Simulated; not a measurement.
# C6CrO6, C5CrO5, C4CrO4 and more: relaxing the atoms, part 2 of 4

Aim: for C6CrO6, C5CrO5, C4CrO4 and more, 14 runs in a chain (relaxing the atoms).

DFT PBE0, Gaussian basis def2-TZVP, and further levels as typed in the inputs. The steps go on from the part before.

### Step 4. Relaxing the atoms: C5CrO5

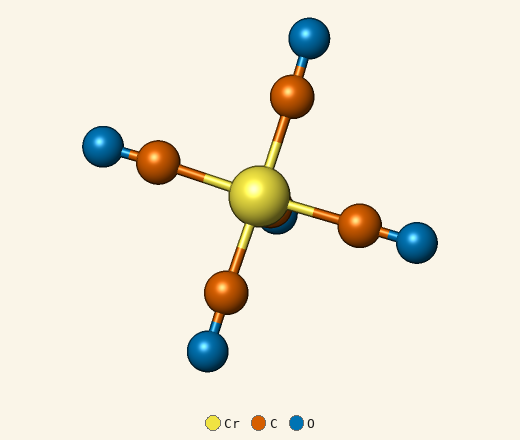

The structure of this step (chromium yellow, carbon orange, oxygen blue).

input.yaml reads:

```yaml
relax:
  f_tol: 0.001
  max_steps: 200
crystal:
  periodic: [false, false, false]
  atoms:
    - { symbol: Cr, position_ang: [0.032487, -0.012235, -0.010563] }
    - { symbol: C, position_ang: [1.948541, 0.017308, -0.046031] }
    - { symbol: C, position_ang: [-1.935104, -0.015224, 0.006381] }
    - { symbol: C, position_ang: [-0.004987, 1.999242, -0.041203] }
    - { symbol: C, position_ang: [-0.006448, -1.977681, 0.022675] }
    - { symbol: C, position_ang: [-0.021998, -0.003449, 1.952443] }
    - { symbol: O, position_ang: [3.100844, 0.011656, -0.022012] }
    - { symbol: O, position_ang: [-3.077106, 0.018032, 0.01005] }
    - { symbol: O, position_ang: [0.018017, 3.086325, -0.002458] }
    - { symbol: O, position_ang: [-0.018715, -3.105358, 0.010607] }
    - { symbol: O, position_ang: [-0.013833, -0.007935, 3.086257] }
magnetization:
  spin_polarized: true
  initial_magnetization: 1
total_charge: 1
basis:
  gaussian: { orbitals: def2-TZVP }
hamiltonian:
  xc: pbe0
scf:
  lower_state_search: light
```

On the command line:

```console
$ dft run input.yaml --threads 16 --pin off --max-ram 49152MiB --backend cpu --events-out ev --progress --plain --runs-dir out
```

The program printed:

```text
Warning: RAYON_NUM_THREADS=16 ignored (pool sized by the plan → 16); use --threads N
The last accepted step is kept in <dir> (removed where the run ends without a failure and the disk answers)
Engine: dft, x86_64-unknown-linux-gnu
Functional definition: PBE0
  parameter a = 0.25
  parameter kappa = 0.804
  parameter beta = 0.06672455060314922
  exchange = (1 - a)*pbe_x(kappa = kappa, mu = beta*pi^2/3) + a*exact_x
  correlation = pbe_c(beta = beta)
2144 factors; their error is unknown
mean field evaluation 1: about -43802.6244 eV, gradient 7.3e1 eV
mean field evaluation 2: about -43726.2213 eV, gradient 1.5e2 eV
mean field evaluation 4: about -43811.0824 eV, gradient 4.9e1 eV
mean field evaluation 8: about -43817.7961 eV, gradient 1.0e0 eV
mean field evaluation 16: about -43817.9856 eV, gradient 3.7e-2 eV
mean field evaluation 32: about -43817.9883 eV, gradient 1.4e-5 eV
mean field -43817.98831018 eV, -1610.2813695001 hartree, gradient 4.4e-7 eV, S^2 0.770786; 6 other end points of the search recorded, 0 dependent functions left out
the calculation of the forces begins
reference -43817.98834196 eV, -1610.2813706679 hartree; 47, 46 occupied and 308, 309 virtual orbitals, 2144 factors
relax step   1: F+E_penalty+E_count = -43817.98831018 eV  Δ(F+E_penalty+E_count) = +0.000e0 eV  max|allowed force component| = 4.626e0 eV/Å  Δτ_max = 0.0000 Å  (315 SCF iters, accepted)
these checks for a lower state are left out or cut short: starts, cluster_reference, orbital_swaps, neighbouring_geometries, increment
2144 factors; their error is unknown
mean field evaluation 64: about -43817.8422 eV, gradient 6.3e0 eV
mean field -43818.18209257 eV, -1610.2884908714 hartree, gradient 8.9e-6 eV, S^2 0.771771; 0 other end points of the search recorded, 0 dependent functions left out
the calculation of the forces begins
reference -43818.18212441 eV, -1610.2884920416 hartree; 47, 46 occupied and 308, 309 virtual orbitals, 2144 factors
relax step   2: F+E_penalty+E_count = -43818.18209257 eV  Δ(F+E_penalty+E_count) = -1.938e-1 eV  max|allowed force component| = 6.444e-1 eV/Å  Δτ_max = 0.0963 Å  (108 SCF iters, accepted)
these checks for a lower state are left out or cut short: starts, cluster_reference, orbital_swaps, neighbouring_geometries, increment
2144 factors; their error is unknown
mean field -43818.19863007 eV, -1610.2890986131 hartree, gradient 4.0e-6 eV, S^2 0.772195; 0 other end points of the search recorded, 0 dependent functions left out
the calculation of the forces begins
reference -43818.19866192 eV, -1610.2890997839 hartree; 47, 46 occupied and 308, 309 virtual orbitals, 2144 factors
relax step   3: F+E_penalty+E_count = -43818.19863007 eV  Δ(F+E_penalty+E_count) = -1.654e-2 eV  max|allowed force component| = 2.037e-1 eV/Å  Δτ_max = 0.0491 Å  (97 SCF iters, accepted)
these checks for a lower state are left out or cut short: starts, cluster_reference, orbital_swaps, neighbouring_geometries, increment
2144 factors; their error is unknown
mean field evaluation 96: about -43818.2070 eV, gradient 2.7e-1 eV
mean field -43818.20928941 eV, -1610.2894903367 hartree, gradient 1.8e-5 eV, S^2 0.772072; 0 other end points of the search recorded, 0 dependent functions left out
the calculation of the forces begins
reference -43818.20932126 eV, -1610.2894915073 hartree; 47, 46 occupied and 308, 309 virtual orbitals, 2144 factors
relax step   4: F+E_penalty+E_count = -43818.20928941 eV  Δ(F+E_penalty+E_count) = -1.066e-2 eV  max|allowed force component| = 1.129e-1 eV/Å  Δτ_max = 0.0483 Å  (100 SCF iters, accepted)
these checks for a lower state are left out or cut short: starts, cluster_reference, orbital_swaps, neighbouring_geometries, increment
2144 factors; their error is unknown
mean field -43818.20994031 eV, -1610.2895142571 hartree, gradient 1.7e-5 eV, S^2 0.772183; 0 other end points of the search recorded, 0 dependent functions left out
the calculation of the forces begins
reference -43818.20997217 eV, -1610.2895154278 hartree; 47, 46 occupied and 308, 309 virtual orbitals, 2144 factors
relax step   5: F+E_penalty+E_count = -43818.20994031 eV  Δ(F+E_penalty+E_count) = -6.509e-4 eV  max|allowed force component| = 3.029e-2 eV/Å  Δτ_max = 0.0065 Å  (95 SCF iters, accepted)
these checks for a lower state are left out or cut short: starts, cluster_reference, orbital_swaps, neighbouring_geometries, increment
2144 factors; their error is unknown
mean field evaluation 128: about -43818.2102 eV, gradient 8.7e-6 eV
mean field -43818.21019586 eV, -1610.2895236483 hartree, gradient 8.7e-6 eV, S^2 0.772003; 0 other end points of the search recorded, 0 dependent functions left out
the calculation of the forces begins
reference -43818.21022772 eV, -1610.2895248189 hartree; 47, 46 occupied and 308, 309 virtual orbitals, 2144 factors
relax step   6: F+E_penalty+E_count = -43818.21019586 eV  Δ(F+E_penalty+E_count) = -2.555e-4 eV  max|allowed force component| = 1.422e-2 eV/Å  Δτ_max = 0.0152 Å  (96 SCF iters, accepted)
these checks for a lower state are left out or cut short: starts, cluster_reference, orbital_swaps, neighbouring_geometries, increment
2144 factors; their error is unknown
mean field -43818.21020629 eV, -1610.2895240317 hartree, gradient 1.5e-5 eV, S^2 0.772002; 0 other end points of the search recorded, 0 dependent functions left out
the calculation of the forces begins
reference -43818.21023815 eV, -1610.2895252025 hartree; 47, 46 occupied and 308, 309 virtual orbitals, 2144 factors
relax step   7: F+E_penalty+E_count = -43818.21020629 eV  Δ(F+E_penalty+E_count) = -1.043e-5 eV  max|allowed force component| = 1.427e-2 eV/Å  Δτ_max = 0.0126 Å  (94 SCF iters, accepted)
these checks for a lower state are left out or cut short: starts, cluster_reference, orbital_swaps, neighbouring_geometries, increment
2144 factors; their error is unknown
mean field -43818.21025363 eV, -1610.2895257713 hartree, gradient 1.1e-5 eV, S^2 0.772014; 0 other end points of the search recorded, 0 dependent functions left out
the calculation of the forces begins
reference -43818.21028549 eV, -1610.2895269422 hartree; 47, 46 occupied and 308, 309 virtual orbitals, 2144 factors
relax step   8: F+E_penalty+E_count = -43818.21025363 eV  Δ(F+E_penalty+E_count) = -4.734e-5 eV  max|allowed force component| = 6.321e-3 eV/Å  Δτ_max = 0.0051 Å  (103 SCF iters, accepted)
these checks for a lower state are left out or cut short: starts, cluster_reference, orbital_swaps, neighbouring_geometries, increment
2144 factors; their error is unknown
mean field evaluation 160: about -43818.2103 eV, gradient 2.3e-5 eV
mean field -43818.21028687 eV, -1610.2895269927 hartree, gradient 1.3e-5 eV, S^2 0.771944; 0 other end points of the search recorded, 0 dependent functions left out
the calculation of the forces begins
reference -43818.21031873 eV, -1610.2895281636 hartree; 47, 46 occupied and 308, 309 virtual orbitals, 2144 factors
relax step   9: F+E_penalty+E_count = -43818.21028687 eV  Δ(F+E_penalty+E_count) = -3.324e-5 eV  max|allowed force component| = 5.815e-3 eV/Å  Δτ_max = 0.0120 Å  (92 SCF iters, accepted)
these checks for a lower state are left out or cut short: starts, cluster_reference, orbital_swaps, neighbouring_geometries, increment
2144 factors; their error is unknown
mean field -43818.21015536 eV, -1610.2895221598 hartree, gradient 1.1e-5 eV, S^2 0.771439; 0 other end points of the search recorded, 0 dependent functions left out
the calculation of the forces begins
reference -43818.21018723 eV, -1610.2895233312 hartree; 47, 46 occupied and 308, 309 virtual orbitals, 2144 factors
relax step  10: F+E_penalty+E_count = -43818.21015536 eV  Δ(F+E_penalty+E_count) = +1.315e-4 eV  max|allowed force component| = 4.799e-2 eV/Å  Δτ_max = 0.0680 Å  (94 SCF iters, rejected (line search))
these checks for a lower state are left out or cut short: starts, cluster_reference, orbital_swaps, neighbouring_geometries, increment
2144 factors; their error is unknown
mean field evaluation 192: about -43818.2103 eV, gradient 1.4e-5 eV
mean field -43818.21032833 eV, -1610.2895285164 hartree, gradient 1.4e-5 eV, S^2 0.771838; 0 other end points of the search recorded, 0 dependent functions left out
the calculation of the forces begins
reference -43818.21036019 eV, -1610.2895296872 hartree; 47, 46 occupied and 308, 309 virtual orbitals, 2144 factors
relax step  11: F+E_penalty+E_count = -43818.21032833 eV  Δ(F+E_penalty+E_count) = -4.146e-5 eV  max|allowed force component| = 5.322e-3 eV/Å  Δτ_max = 0.0134 Å  (93 SCF iters, accepted)
these checks for a lower state are left out or cut short: starts, cluster_reference, orbital_swaps, neighbouring_geometries, increment
2144 factors; their error is unknown
mean field -43818.21035098 eV, -1610.2895293488 hartree, gradient 8.4e-6 eV, S^2 0.771611; 0 other end points of the search recorded, 0 dependent functions left out
the calculation of the forces begins
reference -43818.21038284 eV, -1610.2895305198 hartree; 47, 46 occupied and 308, 309 virtual orbitals, 2144 factors
relax step  12: F+E_penalty+E_count = -43818.21035098 eV  Δ(F+E_penalty+E_count) = -2.265e-5 eV  max|allowed force component| = 1.373e-2 eV/Å  Δτ_max = 0.0342 Å  (100 SCF iters, accepted)
these checks for a lower state are left out or cut short: starts, cluster_reference, orbital_swaps, neighbouring_geometries, increment
2144 factors; their error is unknown
mean field -43818.21036293 eV, -1610.2895297879 hartree, gradient 1.0e-5 eV, S^2 0.771710; 0 other end points of the search recorded, 0 dependent functions left out
the calculation of the forces begins
reference -43818.21039479 eV, -1610.2895309588 hartree; 47, 46 occupied and 308, 309 virtual orbitals, 2144 factors
relax step  13: F+E_penalty+E_count = -43818.21036293 eV  Δ(F+E_penalty+E_count) = -1.195e-5 eV  max|allowed force component| = 3.165e-3 eV/Å  Δτ_max = 0.0123 Å  (95 SCF iters, accepted)
these checks for a lower state are left out or cut short: starts, cluster_reference, orbital_swaps, neighbouring_geometries, increment
2144 factors; their error is unknown
mean field evaluation 224: about -43818.2104 eV, gradient 2.4e-5 eV
mean field -43818.21036315 eV, -1610.2895297960 hartree, gradient 1.6e-5 eV, S^2 0.771683; 0 other end points of the search recorded, 0 dependent functions left out
the calculation of the forces begins
reference -43818.21039501 eV, -1610.2895309669 hartree; 47, 46 occupied and 308, 309 virtual orbitals, 2144 factors
relax step  14: F+E_penalty+E_count = -43818.21036315 eV  Δ(F+E_penalty+E_count) = -2.209e-7 eV  max|allowed force component| = 4.597e-3 eV/Å  Δτ_max = 0.0021 Å  (76 SCF iters, accepted)
these checks for a lower state are left out or cut short: starts, cluster_reference, orbital_swaps, neighbouring_geometries, increment
2144 factors; their error is unknown
mean field -43818.21036414 eV, -1610.2895298324 hartree, gradient 1.8e-5 eV, S^2 0.771660; 0 other end points of the search recorded, 0 dependent functions left out
the calculation of the forces begins
reference -43818.21039600 eV, -1610.2895310034 hartree; 47, 46 occupied and 308, 309 virtual orbitals, 2144 factors
relax step  15: F+E_penalty+E_count = -43818.21036414 eV  Δ(F+E_penalty+E_count) = -9.909e-7 eV  max|allowed force component| = 2.284e-3 eV/Å  Δτ_max = 0.0040 Å  (74 SCF iters, accepted)
these checks for a lower state are left out or cut short: starts, cluster_reference, orbital_swaps, neighbouring_geometries, increment
2144 factors; their error is unknown
mean field -43818.21036458 eV, -1610.2895298484 hartree, gradient 4.7e-6 eV, S^2 0.771687; 0 other end points of the search recorded, 0 dependent functions left out
the calculation of the forces begins
reference -43818.21039644 eV, -1610.2895310194 hartree; 47, 46 occupied and 308, 309 virtual orbitals, 2144 factors
relax step  16: F+E_penalty+E_count = -43818.21036458 eV  Δ(F+E_penalty+E_count) = -4.368e-7 eV  max|allowed force component| = 1.149e-3 eV/Å  Δτ_max = 0.0022 Å  (78 SCF iters, accepted)
these checks for a lower state are left out or cut short: starts, cluster_reference, orbital_swaps, neighbouring_geometries, increment
2144 factors; their error is unknown
mean field evaluation 256: about -43818.2104 eV, gradient 9.3e-3 eV
mean field -43818.21036471 eV, -1610.2895298532 hartree, gradient 1.8e-5 eV, S^2 0.771680; 0 other end points of the search recorded, 0 dependent functions left out
the calculation of the forces begins
reference -43818.21039657 eV, -1610.2895310242 hartree; 47, 46 occupied and 308, 309 virtual orbitals, 2144 factors
relax step  17: F+E_penalty+E_count = -43818.21036471 eV  Δ(F+E_penalty+E_count) = -1.288e-7 eV  max|allowed force component| = 3.901e-4 eV/Å  Δτ_max = 0.0001 Å  (69 SCF iters, accepted)
2144 factors; their error is unknown
mean field evaluation 288: about -43818.2104 eV, gradient 4.3e-3 eV
mean field evaluation 320: about -43818.2015 eV, gradient 1.2e0 eV
mean field -43818.21036471 eV, -1610.2895298532 hartree, gradient 1.8e-5 eV, S^2 0.771680; 7 other end points of the search recorded, 0 dependent functions left out
the calculation of the forces begins
reference -43818.21039657 eV, -1610.2895310242 hartree; 47, 46 occupied and 308, 309 virtual orbitals, 2144 factors
Total energy: -43818.21039657 eV, -1610.2895310242 hartree
Atom 0 at    -0.006507     0.006874     0.024257 Å, force     0.000187    -0.000166     0.000390 eV/Å
Atom 1 at     1.960437     0.097216     0.002181 Å, force     0.000020     0.000190    -0.000230 eV/Å
Atom 2 at    -1.980033    -0.069991    -0.031958 Å, force     0.000155     0.000250    -0.000120 eV/Å
Atom 3 at     0.072671     1.979919    -0.044334 Å, force    -0.000097    -0.000111    -0.000166 eV/Å
Atom 4 at    -0.099693    -1.960033     0.014613 Å, force    -0.000020     0.000006    -0.000053 eV/Å
Atom 5 at     0.047686    -0.035601     1.960742 Å, force    -0.000143    -0.000124     0.000210 eV/Å
Atom 6 at     3.081634     0.167258     0.019000 Å, force    -0.000007    -0.000056     0.000069 eV/Å
Atom 7 at    -3.101326    -0.130795    -0.040527 Å, force    -0.000178    -0.000079     0.000041 eV/Å
Atom 8 at     0.134909     3.101057    -0.059983 Å, force     0.000036     0.000120     0.000040 eV/Å
Atom 9 at    -0.171152    -3.081008     0.038623 Å, force     0.000004    -0.000061     0.000020 eV/Å
Atom 10 at     0.083073    -0.064214     3.083533 Å, force     0.000042     0.000031    -0.000199 eV/Å
Dipole moment:    -0.018664     0.016861    -0.302859 e Å
```

Wall time 3.1 min (16 threads of Intel Xeon 6975P-C (Granite Rapids), shared host); peak memory 3.1 GiB.

Relaxation path:

```csv
step,E - E(step 1) (eV),largest force component (eV/Å)
1,0.0000,4.6256
2,-0.1938,0.6444
3,-0.2103,0.2037
4,-0.2210,0.1129
5,-0.2216,0.0303
6,-0.2219,0.0142
7,-0.2219,0.0143
8,-0.2219,0.0063
9,-0.2220,0.0058
10,-0.2218,0.0480
11,-0.2220,0.0053
12,-0.2220,0.0137
13,-0.2221,0.0032
14,-0.2221,0.0046
15,-0.2221,0.0023
16,-0.2221,0.0011
17,-0.2221,0.0004
```

Step 1 is the start. Step 10 was tried and not accepted.

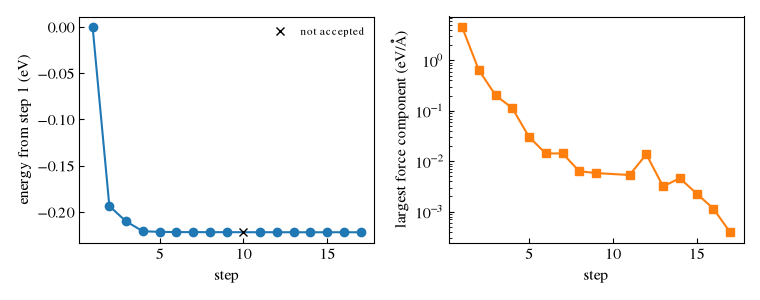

Energy and largest force along the relaxation.

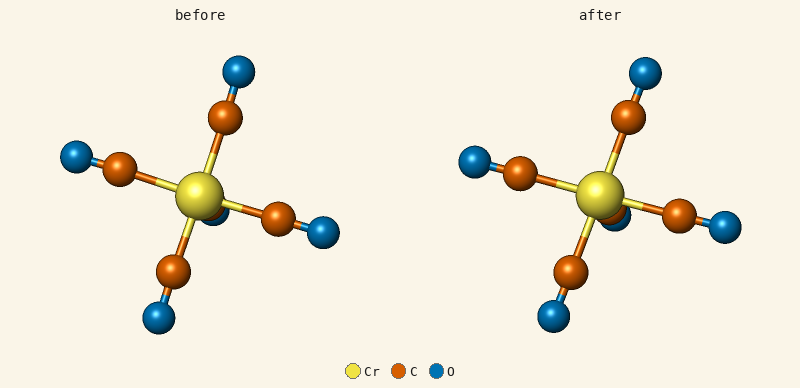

The structure before (left) and after (right) the relaxation, drawn at the same scale.

Before: Bond lengths: Cr1–C2 1.917 Å, Cr1–C3 1.968 Å, Cr1–C4 2.012 Å, Cr1–C5 1.966 Å, Cr1–C6 1.964 Å, C2–O7 1.153 Å, C3–O8 1.142 Å, C4–O9 1.088 Å, C5–O10 1.128 Å, C6–O11 1.134 Å. Angles (14 of 15 angles, heavy atoms first): Cr1–C2–O7 177.5°, C2–Cr1–C3 179.0°, C2–Cr1–C4 90.2°, C2–Cr1–C5 92.0°, C2–Cr1–C6 92.6°, C3–Cr1–C4 89.0°, C3–Cr1–C5 88.8°, C3–Cr1–C6 87.9°, C4–Cr1–C5 177.8°, C4–Cr1–C6 90.6°, C5–Cr1–C6 89.3°, Cr1–C3–O8 178.2°, Cr1–C4–O9 176.3°, Cr1–C5–O10 178.3°.

After: Bond lengths: Cr1–C2 1.969 Å, Cr1–C3 1.976 Å, Cr1–C4 1.976 Å, Cr1–C5 1.969 Å, Cr1–C6 1.938 Å, C2–O7 1.124 Å, C3–O8 1.123 Å, C4–O9 1.123 Å, C5–O10 1.124 Å, C6–O11 1.124 Å. Angles (14 of 15 angles, heavy atoms first): Cr1–C2–O7 178.2°, C2–Cr1–C3 177.7°, C2–Cr1–C4 85.1°, C2–Cr1–C5 95.3°, C2–Cr1–C6 89.1°, C3–Cr1–C4 94.5°, C3–Cr1–C5 85.1°, C3–Cr1–C6 93.2°, C4–Cr1–C5 177.7°, C4–Cr1–C6 93.2°, C5–Cr1–C6 89.1°, Cr1–C3–O8 178.5°, Cr1–C4–O9 178.5°, Cr1–C5–O10 178.2°.

### Step 5. Relaxing the atoms

input.yaml reads:

```yaml
relax:
  f_tol: 0.001
  max_steps: 200
crystal:
  periodic: [false, false, false]
  atoms:
    - { symbol: Cr, position_ang: [0.032487, -0.012235, -0.010563] }
    - { symbol: C, position_ang: [2.028541, 0.017308, -0.046031] }
    - { symbol: C, position_ang: [-2.015104, -0.015224, 0.006381] }
    - { symbol: C, position_ang: [-0.004987, 2.079242, -0.041203] }
    - { symbol: C, position_ang: [-0.006448, -2.057681, 0.022675] }
    - { symbol: C, position_ang: [-0.021998, -0.003449, 2.032443] }
    - { symbol: O, position_ang: [3.180844, 0.011656, -0.022012] }
    - { symbol: O, position_ang: [-3.157106, 0.018032, 0.01005] }
    - { symbol: O, position_ang: [0.018017, 3.166325, -0.002458] }
    - { symbol: O, position_ang: [-0.018715, -3.185358, 0.010607] }
    - { symbol: O, position_ang: [-0.013833, -0.007935, 3.166257] }
magnetization:
  spin_polarized: true
  initial_magnetization: 3
total_charge: 1
basis:
  gaussian: { orbitals: def2-TZVP }
hamiltonian:
  xc: pbe0
scf:
  lower_state_search: light
```

On the command line:

```console
$ dft run input.yaml --threads 16 --pin off --max-ram 49152MiB --backend cpu --events-out ev --progress --plain --runs-dir out
```

The program printed, shortened:

```text
Warning: RAYON_NUM_THREADS=16 ignored (pool sized by the plan → 16); use --threads N
[...]
[... 1 set-up line as earlier in the session ...]
[...]
2144 factors; their error is unknown
[...]
mean field -43817.66538697 eV, -1610.2695022910 hartree, gradient 2.2e-6 eV, S^2 3.843150; 4 other end points of the search recorded, 0 dependent functions left out
[...]
reference -43817.66542079 eV, -1610.2695035336 hartree; 48, 45 occupied and 307, 310 virtual orbitals, 2144 factors
[...]
Atom 6 at     3.079813    -0.004738    -0.272398 Å, force    -0.000087     0.000053    -0.000059 eV/Å
Atom 7 at    -3.078502     0.003331    -0.260844 Å, force    -0.000065     0.000068    -0.000030 eV/Å
Atom 8 at     0.004572     3.078164    -0.275552 Å, force     0.000031     0.000303     0.000058 eV/Å
Atom 9 at    -0.003434    -3.079785    -0.259598 Å, force     0.000058    -0.000027     0.000084 eV/Å
Atom 10 at     0.007658     0.008149     3.618047 Å, force    -0.000018     0.000068     0.000341 eV/Å
Dipole moment:     0.000326     0.000432     0.158718 e Å
```

It took 47 s on 16 threads of Intel Xeon 6975P-C (Granite Rapids), shared host; peak memory 2.2 GiB.

Step by step:

```
step  energy from step 1 (eV)  largest force component (eV/Å)
   1                   0.0000                          5.1392
   2                  -0.4395                          0.6752
   3                  -0.5360                          0.6069
   4                  -0.5479                          0.1810
   5                  -0.5569                          0.0308
   6                  -0.5571                          0.0134
   7                  -0.5572                          0.0067
   8                  -0.5572                          0.0025
   9                  -0.5572                          0.0004
```

Step 1 is the start.

Before: Bond lengths: Cr1–C2 1.997 Å, Cr1–C3 2.048 Å, Cr1–C4 2.092 Å, Cr1–C5 2.046 Å, Cr1–C6 2.044 Å, C2–O7 1.153 Å, C3–O8 1.142 Å, C4–O9 1.088 Å, C5–O10 1.128 Å, C6–O11 1.134 Å. Angles (14 of 15 angles, heavy atoms first): Cr1–C2–O7 177.5°, C2–Cr1–C3 179.1°, C2–Cr1–C4 90.2°, C2–Cr1–C5 92.0°, C2–Cr1–C6 92.5°, C3–Cr1–C4 89.1°, C3–Cr1–C5 88.8°, C3–Cr1–C6 88.0°, C4–Cr1–C5 177.9°, C4–Cr1–C6 90.6°, C5–Cr1–C6 89.3°, Cr1–C3–O8 178.2°, Cr1–C4–O9 176.4°, Cr1–C5–O10 178.4°.

After: Bond lengths: Cr1–C2 2.009 Å, Cr1–C3 2.009 Å, Cr1–C4 2.009 Å, Cr1–C5 2.009 Å, Cr1–C6 2.198 Å, C2–O7 1.123 Å, C3–O8 1.123 Å, C4–O9 1.123 Å, C5–O10 1.123 Å, C6–O11 1.116 Å. Angles (14 of 15 angles, heavy atoms first): Cr1–C2–O7 179.6°, C2–Cr1–C3 159.3°, C2–Cr1–C4 88.1°, C2–Cr1–C5 88.1°, C2–Cr1–C6 100.4°, C3–Cr1–C4 88.1°, C3–Cr1–C5 88.1°, C3–Cr1–C6 100.4°, C4–Cr1–C5 159.2°, C4–Cr1–C6 100.4°, C5–Cr1–C6 100.4°, Cr1–C3–O8 179.6°, Cr1–C4–O9 179.6°, Cr1–C5–O10 179.6°.

(Part 2 of 4 ends here.)
